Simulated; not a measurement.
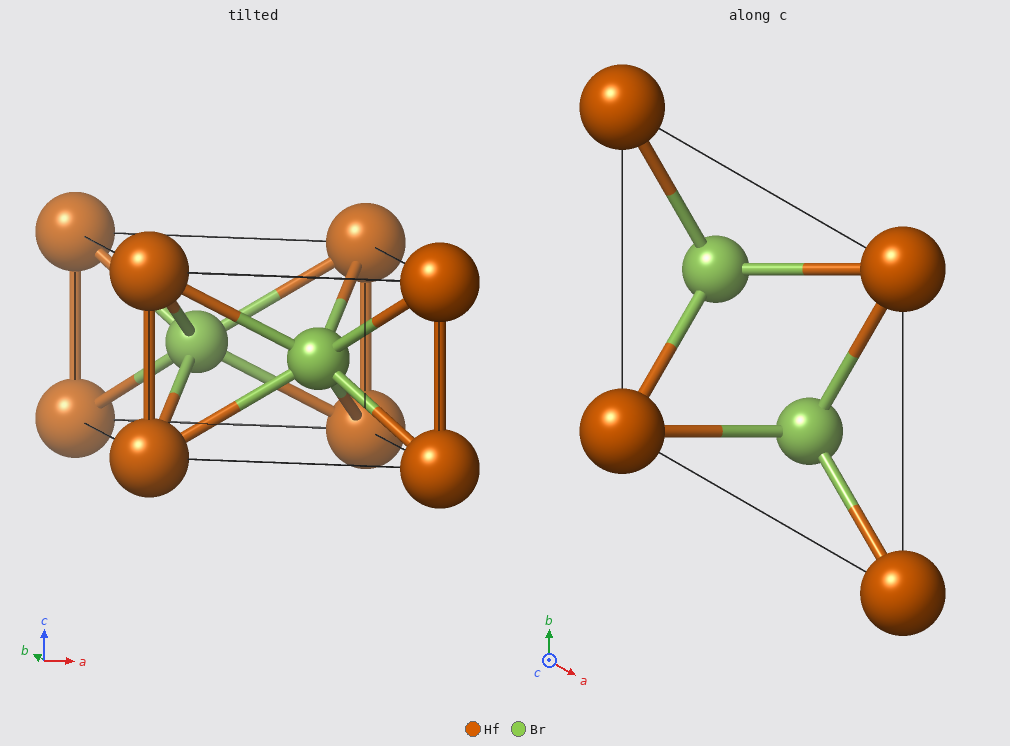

Crystal structure, ball-and-stick style, seen slightly off an axis and along the c axis. The outline marks the conventional unit cell. Cell: a = 5.12 Å, b = 5.12 Å, c = 3.19 Å, α = 90.00°, β = 90.00°, γ = 120.00°.

The cell started as a structure type filled with these elements by a generator (whether the compound takes this form wasn't checked). Earlier steps of the study may have refined or changed the cell and positions. The program was used for an electronic-structure calculation on it.

Explain the picture.

Answer. The formula is HfBr2. Space group: P6/mmm (No. 191). Lattice: primitive hexagonal. Prototype: AlB₂ type. In the cell are 1 Hf, 2 Br, which makes 1 formula unit. Counting contacts within bonding distance, the coordination numbers are Hf 14 and Br 6.

Run with DFT PBE, scalar-relativistic, plane waves, PAW and these settings: a 420 eV plane-wave basis, k-point mesh 12×12×14, Gaussian smearing of 0.1 eV, no spin polarisation.

Classify it as metallic or gapped, with the value.

Answer. A metal: bands cross the Fermi level.

What charge does Bader's analysis assign to each element?

Answer. Hf +1.29 e; Br -0.64 e.

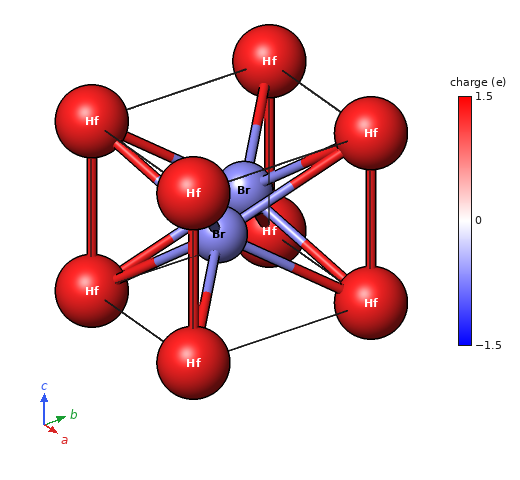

The atoms coloured by those charges. The run's cell of 3 atoms is drawn.

Is this the optimised geometry for these settings?

Answer. Yes. All forces vanish to within 0.01 eV/Å. The pressure is 0.0 GPa, close to zero.

The PBE single point behind this (3 atoms in its input) took 81 s of wall time on one thread of Intel Xeon Platinum 8259CL (Skylake/Cascade Lake), with a peak memory of 0.64 GiB. Command: `dft run input.yaml --threads 1 --pin off --max-ram 2560MiB --backend cpu --events-out ev --progress --plain --runs-dir out`. The host was shared, so the time is rough. The program was a development build.
